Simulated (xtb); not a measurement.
# CH7BOSn (SMILES C[B](O)[SnH3]) at GFN2-xTB

Wanted: a structure relaxation of CH7BOSn. 

Program for the calculation: xtb 6.7.1.

1 further run of the same task is left out (set aside as unsound or not needed).

### 1 The system as given

CH7BOSn has 11 atoms, charge 0, and is taken as a singlet. As SMILES, `C[B](O)[SnH3]`. All atoms were displaced at random from a relaxed shape. The run starts from this shape.

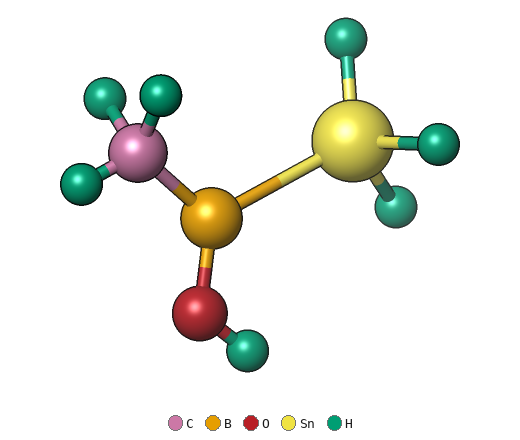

The structure, seen from a chosen angle (carbon pink, boron amber, oxygen red, tin yellow, hydrogen teal).

### 2 A structure relaxation at GFN2-xTB

detailed.inp

```
$opt
   hessian=swart
$end
```

struc.xyz

```xyz
11

C      0.00799     1.59462     0.74725
B      0.30342     0.03442     0.67178
O      1.10647    -0.51683     1.58992
Sn    -0.39802    -1.08660    -1.32758
H      0.25822     2.00879     1.55907
H      0.09571     2.26209    -0.12582
H     -1.25460     1.64063     0.83802
H      1.34524    -1.41102     1.47228
H     -1.65529    -0.63042    -2.00817
H      0.84629    -1.00266    -2.47548
H     -0.58610    -2.74160    -0.96153
```

On the command line:

```
xtb struc.xyz --input detailed.inp --gfn 2 -o normal > run.log
```

The program printed:

```text
* xtb version 6.7.1
[...]
          :  # basis functions                  29          :
[...]
          :  # electrons                        24          :
[...]
          :  Hamiltonian                  GFN2-xTB          :
[...]
          :  net charge                          0          :
          :  unpaired electrons                  0          :
[...]
   *** convergence criteria satisfied after 13 iterations ***
[...]
   *** GEOMETRY OPTIMIZATION CONVERGED AFTER 17 ITERATIONS ***
[...]
   *** convergence criteria satisfied after 3 iterations ***
[...]
         ::                     SUMMARY                     ::
         :::::::::::::::::::::::::::::::::::::::::::::::::::::
         :: total energy             -13.118939294156 Eh    ::
         :: gradient norm              0.000819889145 Eh/a0 ::
         :: HOMO-LUMO gap              4.347583716055 eV    ::
         ::.................................................::
         :: SCC energy               -13.232945436522 Eh    ::
         :: -> isotropic ES            0.041595912811 Eh    ::
         :: -> anisotropic ES          0.003375896395 Eh    ::
         :: -> anisotropic XC          0.002721954404 Eh    ::
         :: -> dispersion             -0.005234767196 Eh    ::
         :: repulsion energy           0.114006142366 Eh    ::
         :: add. restraining           0.000000000000 Eh    ::
         :: total charge               0.000000000000 e     ::
         :::::::::::::::::::::::::::::::::::::::::::::::::::::
[...]
        12        2.0000           -0.3895621             -10.6005 (HOMO)
        13                         -0.2297914              -6.2529 (LUMO)
[...]
     #   Z          covCN         q      C6AA      α(0)
     1   6 C        3.679    -0.195    24.590     7.103
     2   5 B        2.623     0.347    16.744     6.920
     3   8 O        1.597    -0.414    21.165     6.209
     4  50 Sn       3.741    -0.075   340.223    33.640
     5   1 H        0.925     0.043     2.413     2.429
     6   1 H        0.925     0.044     2.400     2.422
     7   1 H        0.925     0.045     2.378     2.412
     8   1 H        0.806     0.306     0.702     1.316
     9   1 H        0.933    -0.023     3.487     2.920
    10   1 H        0.933    -0.031     3.649     2.987
    11   1 H        0.931    -0.047     4.016     3.134
[...]
     #   Z sym  total        # sym  WBO       # sym  WBO       # sym  WBO
 ---------------------------------------------------------------------------
     1   6 C    3.981 --     2 B    1.055     5 H    0.981     6 H    0.972
                             7 H    0.968
     2   5 B    3.345 --     3 O    1.384     1 C    1.055     4 Sn   0.592
     3   8 O    2.281 --     2 B    1.384     8 H    0.885
     4  50 Sn   2.952 --    11 H    0.819    10 H    0.819     9 H    0.813
                             2 B    0.592
     5   1 H    0.995 --     1 C    0.981
     6   1 H    0.998 --     1 C    0.972
     7   1 H    0.998 --     1 C    0.968
     8   1 H    0.906 --     3 O    0.885
     9   1 H    0.999 --     4 Sn   0.813
    10   1 H    0.999 --     4 Sn   0.819
    11   1 H    0.995 --     4 Sn   0.819
[...]
molecular dipole:
                 x           y           z       tot (Debye)
 q only:        0.245       0.004       0.446
   full:        0.462       0.257       1.025       2.931
molecular quadrupole (traceless):
[...]
          | TOTAL ENERGY              -13.118939294156 Eh   |
          | GRADIENT NORM               0.000819889145 Eh/α |
          | HOMO-LUMO GAP               4.347583716055 eV   |
           -------------------------------------------------
[...]
```

Standard error:

```text
normal termination of xtb
```

Run time: 0.3 s. Hardware: 1 thread of Intel Xeon at 2.50GHz (Skylake/Cascade Lake), shared host.

Step by step:

```tsv
step	energy from the first frame kept (eV)
0	0.0000
1	-0.9128
2	-1.1956
3	-1.2462
4	-1.2758
5	-1.2909
6	-1.2943
7	-1.3006
8	-1.3031
9	-1.3051
10	-1.3061
11	-1.3066
12	-1.3068
13	-1.3070
14	-1.3071
15	-1.3073
16	-1.3074
```

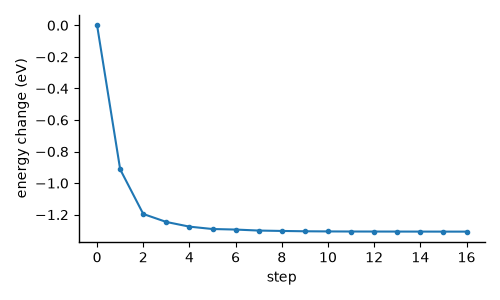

Energy along the run.

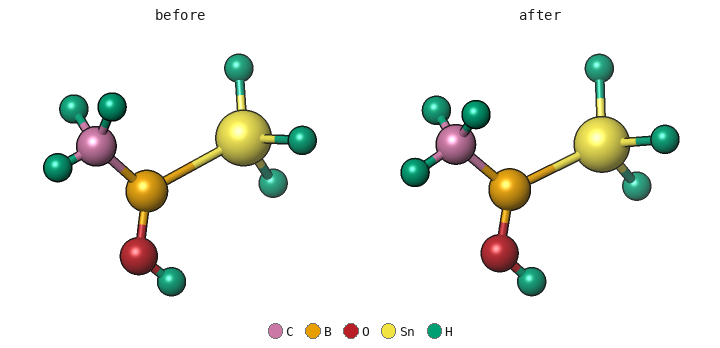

Before and after, at one scale.

After the run. Bond lengths: C1–B2 1.574 Å, B2–O3 1.317 Å, B2–Sn4 2.245 Å, C1–H5 1.087 Å, C1–H6 1.088 Å, C1–H7 1.088 Å, O3–H8 0.958 Å, Sn4–H9 1.667 Å, Sn4–H10 1.671 Å, Sn4–H11 1.679 Å. Some angles: C1–B2–O3 118.9°, C1–B2–Sn4 119.5°, O3–B2–Sn4 121.6°, B2–C1–H5 112.2°, B2–C1–H6 111.4°, B2–C1–H7 110.6°, B2–O3–H8 120.3°, B2–Sn4–H9 119.1°, B2–Sn4–H10 116.2°, B2–Sn4–H11 114.6°.

### 3 Summary of results

Level: GFN2-xTB.

```
                      quantity          value
       total energy at the end   -13.11894 Eh
                 dipole moment         2.93 D
                   HOMO energy      -10.60 eV
                   LUMO energy       -6.25 eV
                 HOMO–LUMO gap        4.35 eV
             dispersion energy  -13.74 kJ/mol
mean polarisability (D4 model)     71.5 bohr³
```

At the final geometry: Bond lengths: C1–B2 1.574 Å, B2–O3 1.317 Å, B2–Sn4 2.245 Å, C1–H5 1.087 Å, C1–H6 1.088 Å, C1–H7 1.088 Å, O3–H8 0.958 Å, Sn4–H9 1.667 Å, Sn4–H10 1.671 Å, Sn4–H11 1.679 Å. Some angles: C1–B2–O3 118.9°, C1–B2–Sn4 119.5°, O3–B2–Sn4 121.6°, B2–C1–H5 112.2°, B2–C1–H6 111.4°, B2–C1–H7 110.6°, B2–O3–H8 120.3°, B2–Sn4–H9 119.1°, B2–Sn4–H10 116.2°, B2–Sn4–H11 114.6°. The optimisation took 17 steps and changed the energy by -1.307 eV.
